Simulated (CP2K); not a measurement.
**GFN1-xTB run of CH2BF3O (SMILES OC(F)(F)BF)**

Aim: the vertical singlet–triplet gap of CH2BF3O at GFN1-xTB, from 2 runs. 

Program for the calculation: CP2K 2026.2.

**1. The system as given**

CH2BF3O has 8 atoms, charge 0, and is taken as a singlet. SMILES: `OC(F)(F)BF`. The coordinates come from a GFN2-xTB relaxation. This is one conformer, not always the lowest.

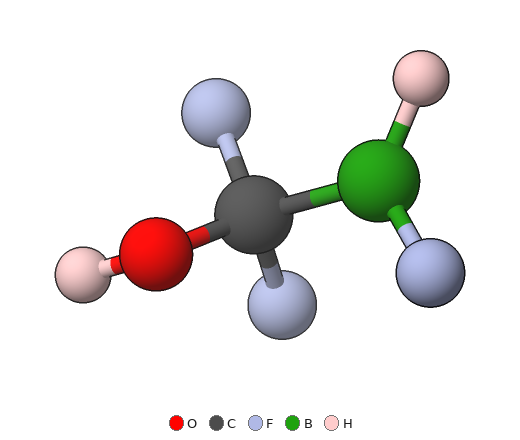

The structure, seen from a chosen angle (oxygen red, carbon dark grey, fluorine light blue, boron green, hydrogen pink).

**2. Energy and gradient at GFN1-xTB**

The input, job.inp:

```
&GLOBAL
   PROJECT_NAME job
   RUN_TYPE ENERGY_FORCE
   PRINT_LEVEL MEDIUM
&END GLOBAL

&FORCE_EVAL
   METHOD QUICKSTEP
   &DFT
      &QS
         METHOD XTB
         EPS_DEFAULT 1.0E-10
         &XTB
            GFN_TYPE 1
            CHECK_ATOMIC_CHARGES F
         &END XTB
      &END QS
      &POISSON
         PERIODIC NONE
         POISSON_SOLVER ANALYTIC
      &END POISSON
      &SCF
         SCF_GUESS ATOMIC
         EPS_SCF 1.0E-07
         MAX_SCF 30
         &OT
            MINIMIZER DIIS
            PRECONDITIONER FULL_SINGLE_INVERSE
         &END OT
         &OUTER_SCF
            EPS_SCF 1.0E-07
            MAX_SCF 5
         &END OUTER_SCF
      &END SCF
      # extra output
      &PRINT
         &MOMENTS
            PERIODIC F
            REFERENCE COM
            MAX_MOMENT 1
         &END MOMENTS
         &MO_CUBES
            NLUMO 3
            NHOMO -1
            WRITE_CUBE F
         &END MO_CUBES
         &HIRSHFELD OFF
         &END HIRSHFELD
      &END PRINT
   &END DFT
   # atoms, cell and kinds
   &SUBSYS
      # box in angstrom
      &CELL
         ABC 12.7 12.1 13.4
         PERIODIC NONE
      &END CELL
      &COORD
         UNIT bohr
         O     -2.3986294    -0.5067301     1.0974773
         C      0.0699955    -0.0082959     0.7836883
         F      0.6957594     2.2208628     1.9938500
         F      1.4913530    -1.7561792     2.1035675
         B      0.8593530     0.0902155    -2.1944067
         F     -0.1644629     1.8372673    -3.5668770
         H     -2.8352695    -0.5399892     2.8789033
         H      2.2818821    -1.3371513    -3.0962029
      &END COORD
      &TOPOLOGY
         &CENTER_COORDINATES
         &END CENTER_COORDINATES
      &END TOPOLOGY
   &END SUBSYS
   &PRINT
      &FORCES ON
      &END FORCES
   &END PRINT
&END FORCE_EVAL
```

The run is started by

```
$ OMP_NUM_THREADS=1 cp2k.psmp -i job.inp > job.out 2>&1
```

The program printed:

```text
CP2K| version string:                                       CP2K version 2026.2
[...]
 GLOBAL| Method name                                                        CP2K
[...]
 GLOBAL| Run type                                                   ENERGY_FORCE
[...]
                             - Atoms:                                          8
[...]
                             - Spherical basis functions:                     28
[...]
 Number of electrons:                                                         36
[...]
     1 OT DIIS     0.80E-01    0.0     0.18684647       -24.4692758389 -2.45E+01
[...]
    20 OT DIIS     0.80E-01    0.0     0.00000007       -24.7570206802 -4.12E-13
  *** SCF run converged in    20 steps ***
[...]
 TB_DIPOLE| Moment [Debye]         -0.27183560      -0.97829213      -0.65888166
 TB_DIPOLE| Derivative [a.u.]       0.00000000       0.00000000       0.00000000
[...]
 ENERGY| Total FORCE_EVAL ( QS ) energy [hartree]            -24.757020680154653
 FORCES| Atomic forces [hartree/bohr]
 FORCES|   Atom     x               y               z               |f|
 FORCES|      1 -1.96017485E-03 -5.81922505E-04  1.40472996E-03   2.48076309E-03
 FORCES|      2  5.73098376E-03  4.31114872E-03  3.08048836E-03   7.80510004E-03
 FORCES|      3 -3.29930286E-03 -2.36281248E-03 -4.33969107E-03   5.94148136E-03
 FORCES|      4 -3.14736920E-03  4.51883857E-04 -6.11278575E-03   6.89030344E-03
 FORCES|      5  5.41908190E-03 -1.18796789E-02  2.11281653E-02   2.48373224E-02
 FORCES|      6 -7.28010953E-03  1.25304983E-02 -1.00999323E-02   1.76641449E-02
 FORCES|      7  1.40742363E-03  2.94906161E-04 -8.98822332E-04   1.69578670E-03
 FORCES|      8  3.12946713E-03 -2.76402322E-03 -4.16215219E-03   5.89549826E-03
 FORCES| Sum     3.85108612E-16  2.02095285E-16  5.98479599E-17
 FORCES| Total atomic force                                       4.39013582E-16
[...]
```

Wall time 1.8 s (1 thread of Intel Xeon Platinum 8259CL at 2.50GHz (Skylake/Cascade Lake), shared host); peak memory 0.2 GiB.

**3. The triplet at the same level**

The input, mol.inp:

```
&GLOBAL
  PROJECT mol
  RUN_TYPE ENERGY_FORCE
  PRINT_LEVEL MEDIUM
&END GLOBAL

&FORCE_EVAL
  METHOD QS
  &DFT
    MULTIPLICITY 3
    UKS T
    ! Quickstep
    &QS
      METHOD XTB
      EPS_DEFAULT 1.0E-10
      &XTB
        GFN_TYPE 1
        CHECK_ATOMIC_CHARGES F
      &END XTB
    &END QS
    ! isolated system
    &POISSON
      PERIODIC NONE
      POISSON_SOLVER ANALYTIC
    &END POISSON
    &SCF
      SCF_GUESS ATOMIC
      EPS_SCF 1.0E-07
      MAX_SCF 30
      &OT
        MINIMIZER DIIS
        PRECONDITIONER FULL_ALL
      &END OT
      &OUTER_SCF
        EPS_SCF 1.0E-07
        MAX_SCF 8
      &END OUTER_SCF
    &END SCF
    ! extra output
    &PRINT
      &MOMENTS
        PERIODIC F
        REFERENCE COM
        MAX_MOMENT 1
      &END MOMENTS
      &MO_CUBES
        NLUMO 1
        NHOMO -1
        WRITE_CUBE F
      &END MO_CUBES
      &HIRSHFELD OFF
      &END HIRSHFELD
    &END PRINT
  &END DFT
  &SUBSYS
    ! box in angstrom
    &CELL
      ABC 12.7 12.1 13.4
      PERIODIC NONE
    &END CELL
    &COORD
      UNIT bohr
      O     -2.3986294    -0.5067301     1.0974773
      C      0.0699955    -0.0082959     0.7836883
      F      0.6957594     2.2208628     1.9938500
      F      1.4913530    -1.7561792     2.1035675
      B      0.8593530     0.0902155    -2.1944067
      F     -0.1644629     1.8372673    -3.5668770
      H     -2.8352695    -0.5399892     2.8789033
      H      2.2818821    -1.3371513    -3.0962029
    &END COORD
    &TOPOLOGY
      &CENTER_COORDINATES
      &END CENTER_COORDINATES
    &END TOPOLOGY
  &END SUBSYS
  ! extra output
  &PRINT
    &FORCES ON
    &END FORCES
  &END PRINT
&END FORCE_EVAL
```

The run is started by

```
$ OMP_NUM_THREADS=1 cp2k.psmp mol.inp > mol.out
```

The program printed:

```text
CP2K| version string:                                       CP2K version 2026.2
[...]
 GLOBAL| Method name                                                        CP2K
[...]
 GLOBAL| Run type                                                   ENERGY_FORCE
[...]
                             - Atoms:                                          8
[...]
                             - Spherical basis functions:                     28
[...]
 Number of electrons:                                                         19
[...]
     1 OT DIIS     0.15E+00    0.1     0.10084578       -24.1665875535 -2.42E+01
[...]
    26 OT DIIS     0.15E+00    0.0     0.00000010       -24.5574485261 -3.23E-12
  *** SCF run converged in    26 steps ***
[...]
 TB_DIPOLE| Moment [Debye]         -0.18647266      -1.37589133       0.66143586
 TB_DIPOLE| Derivative [a.u.]       0.00000000       0.00000000       0.00000000
[...]
 ENERGY| Total FORCE_EVAL ( QS ) energy [hartree]            -24.557448526055161
 FORCES| Atomic forces [hartree/bohr]
 FORCES|   Atom     x               y               z               |f|
 FORCES|      1  6.00039092E-03  4.56185260E-03 -7.15910047E-04   7.57150695E-03
 FORCES|      2  4.67830931E-03 -2.04585182E-02  1.16819531E-02   2.40188587E-02
 FORCES|      3 -2.47513301E-03  5.61575856E-03 -2.88981537E-03   6.78336645E-03
 FORCES|      4 -5.78874012E-03  5.35494414E-03 -1.30519016E-02   1.52491664E-02
 FORCES|      5  2.62617110E-02 -4.85127438E-02  4.71826355E-02   7.25903910E-02
 FORCES|      6 -3.51646905E-02  5.85665820E-02 -4.57510137E-02   8.22177307E-02
 FORCES|      7 -3.87546984E-04  1.19772707E-03 -2.57461059E-04   1.28492373E-03
 FORCES|      8  6.87569934E-03 -6.32560236E-03  3.80151320E-03   1.00866243E-02
 FORCES| Sum    -2.02095285E-16 -1.95156391E-16  7.02563008E-17
 FORCES| Total atomic force                                       2.89593627E-16
[...]
```

Run time: 2.7 s. Hardware: 1 thread of Intel Xeon Platinum 8259CL at 2.50GHz (Skylake/Cascade Lake), shared host; peak memory 0.2 GiB.

**4. Summary of results**

At GFN1-xTB:

| quantity | value |
| --- | --- |
| singlet: total energy | -24.75702 Eh |
| singlet: dipole moment (from atomic charges alone) | 1.21 D |
| singlet: HOMO energy | -13.10 eV |
| singlet: dispersion energy | -4.53 kJ/mol |
| singlet: largest force on an atom | 1.277 eV/Å |
| triplet: total energy | -24.55745 Eh |
| triplet: dipole moment (from atomic charges alone) | 1.54 D |
| triplet: HOMO energy (highest over α and β) | -6.97 eV |
| triplet: dispersion energy | -4.53 kJ/mol |
| triplet: largest force on an atom | 4.228 eV/Å |
| vertical energy of the triplet above the singlet | 5.431 eV |

What this shows: The method runs without spin polarisation, so open shells lack the exchange term that lowers high spin: such gaps come out too high and can have the wrong sign. The largest force (singlet) is 1.28 eV/Å: the shape isn't a stationary point for this species at this level. At this shape the triplet lies 5.43 eV (524 kJ/mol) above the singlet. The dipole (singlet) comes from point charges on the atoms alone, without atomic dipoles, so it is partial. The dipole (triplet) comes from point charges on the atoms alone, without atomic dipoles, so it is partial.
